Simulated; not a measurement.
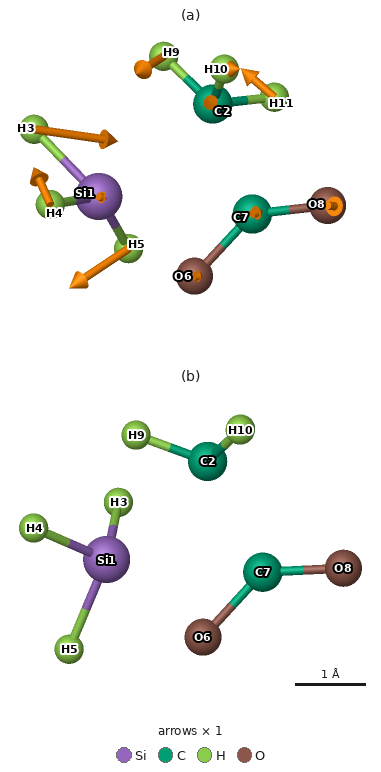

The structure of C$_{2}$H$_{6}$O$_{2}$Si before (top) and after (bottom) a constrained relaxation, at one scale. The orange arrows give the displacements, at their true length.

The picture is a ball-and-stick view, seen at a tilt.

The reaction that was planned forms Si1–O6, C2–C7 and breaks Si1–C2 (atoms numbered from 1 in input order).

The calculation used an electronic-structure code, RKS PBE0-D4/def2-SVP. Set-up: held fixed: the distance between atoms 1 (Si) and 6 (O), the distance between atoms 2 (C) and 7 (C), the distance between atoms 1 (Si) and 2 (C), counting from 1; force threshold 0.04 eV/Å; at most 150 steps.

Q: What changed between the two?

A: H3 moves most after the best rigid fit: 1.38 Å. Largest moves by element: H 1.38 Å, O 0.43 Å, C 0.24 Å, Si 0.15 Å. Some distances before and after: Si1–H9 2.215 → 2.020 Å, Si1–H5 1.457 → 1.502 Å, O6–C7 1.225 → 1.268 Å, Si1–H4 1.457 → 1.487 Å. Bond angles that change, for instance: H4–Si1–H5 143.6° → 104.3°, H3–Si1–H4 98.6° → 116.4°, H9–C2–H11 101.8° → 110.4°. Over 25 accepted moves (27 points after the start) the energy falls by 9.90 kcal/mol. The largest force component left free by the constraints goes from 0.69 to 0.021 eV/Å. The line search rejected the trial steps at points 14, 22 of the run, counted from 0. The run took 47 s on 4 threads of Arm Neoverse V1, on a shared host.
